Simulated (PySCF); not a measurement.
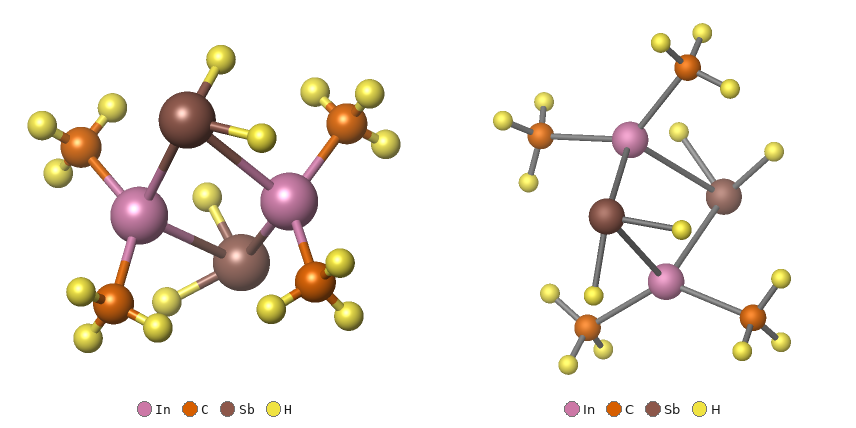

Two views of one molecule.

The computed structure is the end point of a PBE0-D3(BJ)/def2-SVP optimisation. No frequency run is at hand to confirm it as a minimum.

Identify the structure.

Formula C4H16In2Sb2. Coordination, clear cases only: 4 C tetrahedral.

Run time: the PBE0-D3(BJ)/def2-SVP geometry optimisation behind this took 14 min of wall time on 2 threads of Intel Xeon 6975P-C. Shared host.
